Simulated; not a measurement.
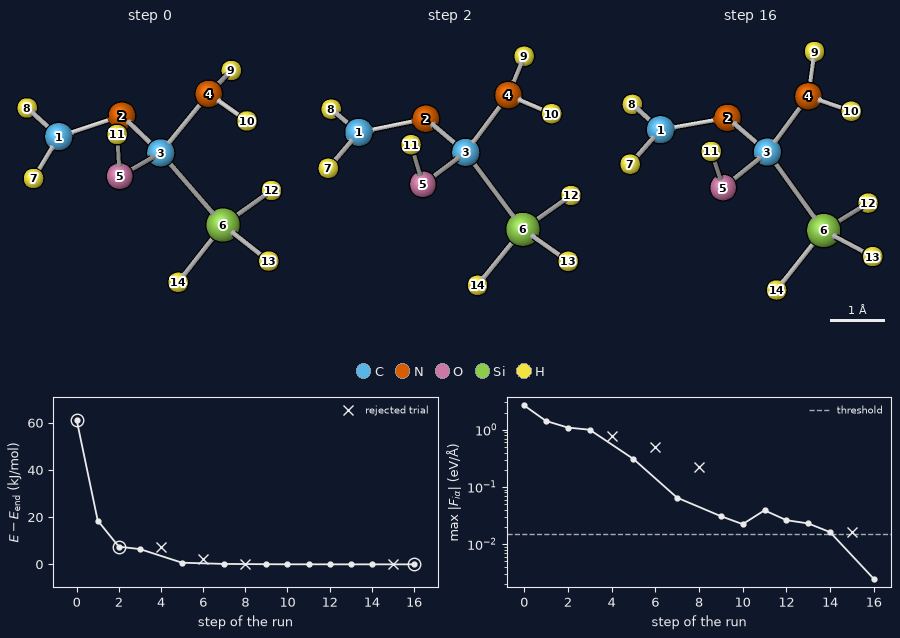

Frames of a relaxation of C₂H₈N₂OSi, marked on the history of the run. A ball-and-stick model, seen from a free direction.

The run was meant to prepare an end point of a later path (torsion) calculation, from a guessed geometry; whether the relaxed structure still is that end point isn't judged here.

Theory: RKS B3LYP/6-31G. Settings: no spin polarisation; force threshold 0.015 eV/Å; at most 40 steps.

What happens along the run?

Answer. Over 12 accepted moves (16 points after the start) the energy falls by 61.3 kJ/mol. Largest force component: 2.7 eV/Å at the start, 0.0025 eV/Å at the end. The line search rejected the trial steps at points 4, 6, 8, 15 of the run, counted from 0. The atom that moves furthest after the best rigid fit is H9 (0.51 Å). Largest moves by element: H 0.51 Å, O 0.28 Å, N 0.16 Å, C 0.16 Å, Si 0.10 Å. Some distances before and after: C3–N4 1.544 → 1.442 Å, C3–O5 1.393 → 1.462 Å, C1–H8 1.138 → 1.087 Å, O5–H11 0.936 → 0.985 Å. Among the angles between lasting bonds that change: O5–C3–Si6 116.4° → 103.3°, C3–N4–H10 104.3° → 117.3°, C3–N4–H9 104.6° → 114.9°. From step 0 to 2: H9 moves most (0.30 Å), energy −53.8 kJ/mol. From step 2 to 16: H9 moves most (0.23 Å), energy −7.49 kJ/mol.

```
step  E − E(0), kJ/mol  largest force component, eV/Å      note
   0              0.00                         2.6642          
   1            -42.71                         1.4261          
   2            -53.78                         1.0921          
   3            -54.80                         1.0007          
   4            -54.03                         0.7691  rejected
   5            -60.58                         0.3087          
   6            -58.85                         0.5048  rejected
   7            -61.09                         0.0649          
   8            -60.92                         0.2244  rejected
   9            -61.21                         0.0308          
  10            -61.25                         0.0223          
  11            -61.25                         0.0390          
  12            -61.27                         0.0262          
  13            -61.27                         0.0230          
  14            -61.27                         0.0162          
  15            -61.27                         0.0163  rejected
  16            -61.27                         0.0025
```

The B3LYP/6-31G relaxation behind this (14 atoms in its input) took 94 s of wall time on one thread of Arm Neoverse V2, with a peak memory of 0.18 GiB. Command: `dft run input.yaml --threads 1 --pin off --max-ram 2048MiB --backend cpu --events-out ev --progress --plain --runs-dir out`. The host was shared, so the time is rough. The program was a development build.
